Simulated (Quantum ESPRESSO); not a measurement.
# Electron bands of SnSeS

A single layer of SnSeS with a hexagonal cell, 3.1 Å from its lowest to its highest nuclei, with a = 3.789 Å in the plane. The plot shows bands calculated in Quantum ESPRESSO with the PBE functional (a plane-wave cutoff of 1415 eV). Dots are the computed points. Zero is the top of the valence band.

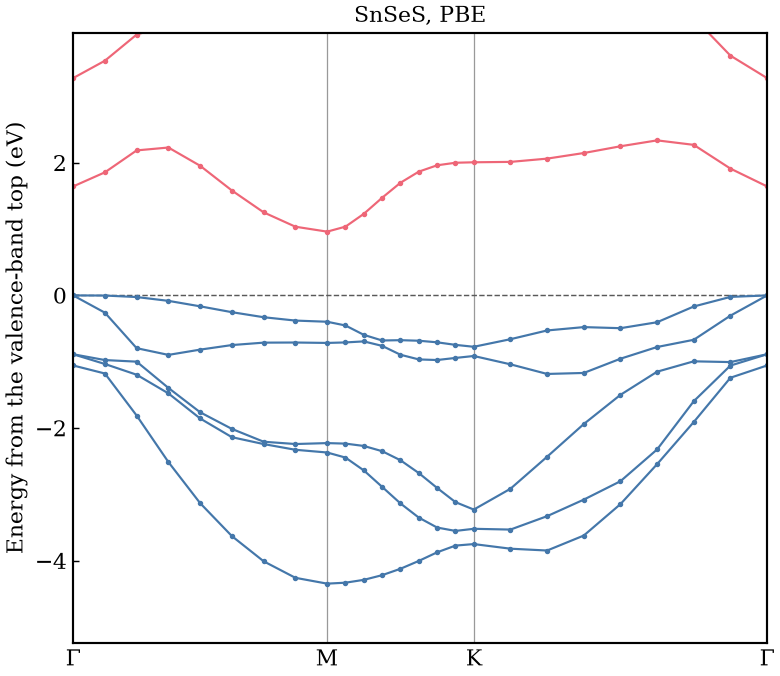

**Where on the path is the highest filled state?** At Γ.

**Where is the bottom of the conduction band?** At M.

**Is the gap on this path direct, and how large is it?** Indirect, 0.96 eV; the smallest vertical gap is 1.36 eV.

Gaps from PBE tend to fall short of measured ones, often by a third or more. Spin–orbit coupling is left out.

Measured cost of this study's runs, whether or not they are used above (Quantum ESPRESSO's pw.x, PBE, SnSeS, 3 atoms, cutoff 104 Ry), all on 4 MPI ranks of Arm Neoverse V1, shared host:

| run | k-mesh | wall time |
| --- | --- | --- |
| SCF | 9×9×1 | 48 s |
| bands at fixed density | – | 24 s |

Each time is that of one step. Some steps read the files of earlier runs, which need not all be listed here.

[This study's Quantum ESPRESSO runs used version 7.5.]
